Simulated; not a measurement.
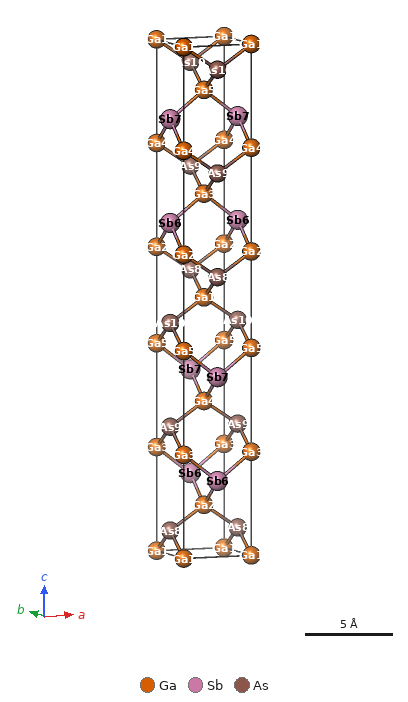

**Figure 1.** The structure (ball-and-stick view of the cell 2 times as large as that of the calculation, set on its symmetry axes, seen slightly off an axis; atoms are numbered from 1 in the order of the input). An atom can appear more than once, as a periodic image. Near neighbours in the periodic cell (some may lie outside the picture): Ga has 4 As at 2.52 Å; Ga has 2 As at 2.52 to 2.53 Å and 2 Sb at 2.64 Å; Sb has 4 Ga at 2.64 Å; As has 4 Ga at 2.52 to 2.53 Å.

## Ga₅Sb₂As₃: single-point calculation

System: Ga₅Sb₂As₃ (I-4m2, 10 atoms in the cell).
Method: DFT, PBE, plane waves, PAW.

The structure was made by a generator, so it may or may not be a known phase. The run did not end well. Figures and captions count atoms from 1; the log counts them from 0 in places.

### Input
```yaml
crystal:
  lattice:
    - [-2.0989043317, 2.0989043317, 14.844185976]
    - [2.0989043317, -2.0989043317, 14.844185976]
    - [2.0989043317, 2.0989043317, -14.844185976]
  atoms:
    - { symbol: Ga, position: [0.0, 0.0, 0.0] }
    - { symbol: Ga, position: [0.5943202645, 0.5943202645, 0.0] }
    - { symbol: Ga, position: [0.2026965602, 0.2026965602, 0.0] }
    - { symbol: Ga, position: [0.7973034398, 0.7973034398, 0.0] }
    - { symbol: Ga, position: [0.4056797355, 0.4056797355, 0.0] }
    - { symbol: Sb, position: [0.148523156, 0.648523156, 0.5] }
    - { symbol: Sb, position: [0.351476844, 0.851476844, 0.5] }
    - { symbol: As, position: [0.5471222359, 0.0471222359, 0.5] }
    - { symbol: As, position: [0.75, 0.25, 0.5] }
    - { symbol: As, position: [0.9528777641, 0.4528777641, 0.5] }
  symmetry: { detect: false }
kpoints:
  mp_grid: { grid: [12, 12, 12] }
hamiltonian:
  xc: pbe
scf:
  occupations: { method: gaussian, width: 0.1 }
output:
  forces: true
  eigenvalues: true
  stress: true
```

Machine: 4 threads of Intel Xeon @ 2.50GHz (Skylake/Cascade Lake), 189 GiB of memory available, shared host.

Run as:
```bash
dft run input.yaml --threads 4 --pin off --max-ram 8192MiB --backend cpu --events-out ev --progress --plain --runs-dir out
```

### Log
```
basis.fft_grid_basis auto: the FFT boxes are laid along the combinations [[1, 0, 1], [0, 1, 1], [0, 0, 1]] of the cell's own vectors, 4.198, 4.198 and 15.138 Å long. The dense box has 30×30×108 points. Along the cell's own vectors, as sized, it would have 108×108×108, 12.96 times as many. Of the 8 symmetry operations that the crystal satisfies within crystal.symmetry.tolerance (time reversal apart; of a slab, those that keep its plane) the dense box along the cell's own vectors carries 8, and the one as laid loses 6 of those. basis.fft_grid_basis: typed keeps the cell's own vectors: state it where this run's energies or levels are differenced outside the engine with another run's, or held beside a run that keeps those vectors.
Engine: dft, x86_64-unknown-linux-gnu
Pseudopotentials: kind: paw
Pseudopotential: Ga, paw, valence charge 13, recommended cutoff 420 eV (normal), Ga.paw
Pseudopotential: Sb, paw, valence charge 15, recommended cutoff 420 eV (normal), Sb.paw
Pseudopotential: As, paw, valence charge 15, recommended cutoff 420 eV (normal), As.paw
Functional definition: PBE
  parameter kappa = 0.804
  parameter beta = 0.06672455060314922
  exchange = pbe_x(kappa = kappa, mu = beta*pi^2/3)
  correlation = pbe_c(beta = beta)
Crystal: 10 atoms, lattice volume = 261.578 Å³
Basis set: ecut = 420 eV, 5045 PW (Γ), FFT grids on a1+a3, a2+a3, a3, exchange–correlation on 60×60×216 points (8 copies of the dense FFT grid, shifted against one another)
Bands: 84, of which v1, the nominal top of the filled ones, is band 70 counted from 1 (69 counted from 0)
Symmetry: 1 space group operations
k-points: 868 of 1728 (time reversal used)
Non-local potential: Ga, projectors of the file, l = 0: 2, l = 1: 2, l = 2: 3, l = 3: 1
Non-local potential: Sb, projectors of the file, l = 0: 2, l = 1: 2, l = 2: 2, l = 3: 2
Non-local potential: As, projectors of the file, l = 0: 2, l = 1: 2, l = 2: 3, l = 3: 1
PAW form: soft (Blöchl's): semilocal exchange-correlation on the pseudo side does not see the compensation charge
PAW one-centre angular grid: Ga, 590 points (default); XC on 64 Gauss nodes
PAW one-centre angular grid: Sb, 590 points (default); XC on 64 Gauss nodes
PAW one-centre angular grid: As, 590 points (default); XC on 64 Gauss nodes
Initial density: superposition of atomic densities (neutral atoms: chi_scale 0, normalization atom), corrected by the library's trained network
Initial wavefunctions: pseudopotential atomic-orbital guess
Functional: x = pbe(κ = 0.804, μ = 0.2195149727645171), c = pbe(β = 0.06672455060314922)
SCF iter   1: F=—  HF=-46454.989707 eV  |F-HF|=—  |Δ(HF+E_count)|=         —  Δρ=1.95e-3  dr2=1.93e-2  ethr=1.77e-3  ⟨swp⟩=7.1  Hψ=253659  notcnv=0  defer=194
preconditioner: auto → Kerker (q_TF=auto, 2.458 Å⁻¹)  [metal: Δε(μ)=0.081 eV  Ē_g=13.957 eV  σ=0.100 eV  W_gap=0.39  n_scr=70 (ndim 8)  ℏωp=21.8 eV  f_vac=0.100  D(μ)=0.08/eV (n_scr^D=0)]
SCF iter   2: F=—  HF=-46454.980862 eV  |F-HF|=—  |Δ(HF+E_count)|=   8.85e-3  Δρ=1.25e-3  dr2=7.74e-3  ethr=1.38e-5  ⟨swp⟩=2.3  Hψ=116221  notcnv=0  defer=308
SCF iter   3: F=—  HF=-46454.979712 eV  |F-HF|=—  |Δ(HF+E_count)|=   1.15e-3  Δρ=6.71e-4  dr2=2.48e-3  ethr=5.53e-6  ⟨swp⟩=2.0  Hψ=104588  notcnv=0  defer=308
SCF iter   4: F=—  HF=-46454.979146 eV  |F-HF|=—  |Δ(HF+E_count)|=   5.66e-4  Δρ=3.31e-4  dr2=5.17e-4  ethr=1.77e-6  ⟨swp⟩=2.0  Hψ=103683  notcnv=0  defer=308
SCF iter   5: F=—  HF=-46454.979243 eV  |F-HF|=—  |Δ(HF+E_count)|=   9.74e-5  Δρ=1.34e-4  dr2=1.66e-4  ethr=3.69e-7  ⟨swp⟩=2.0  Hψ=103871  notcnv=0  defer=308
SCF iter   6: F=—  HF=-46454.979322 eV  |F-HF|=—  |Δ(HF+E_count)|=   7.95e-5  Δρ=6.96e-5  dr2=2.91e-5  ethr=1.18e-7  ⟨swp⟩=2.0  Hψ=83237  notcnv=0  defer=308
```

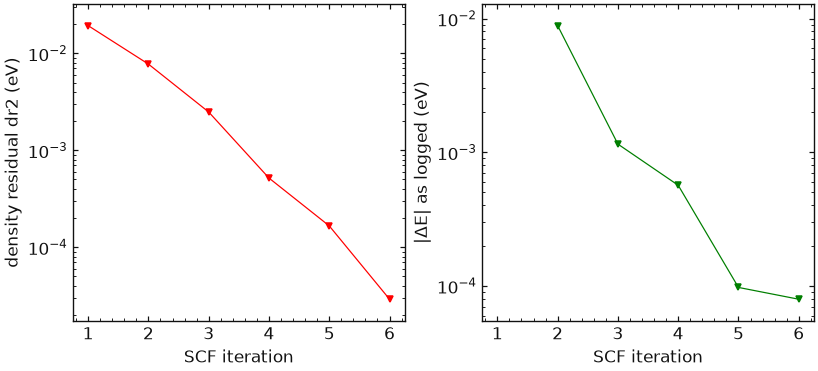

**Figure 2.** Convergence of the self-consistent field: density residual dr2 and size of the energy change against the SCF iteration. The run ended after 6 iterations.

### What the run reported

```tsv
quantity	value
outcome	stopped at the time limit
space group (tolerance 0.01 Å)	I-4m2 (119)
wall time	6.8 min (CPU time 26 min)
peak memory	7.8 GiB
```

Settings chosen away from the usual ones: crystal.symmetry set to {"detect": false}; basis.ecutwfc removed. The run was cut off by its time limit, so the output is incomplete.
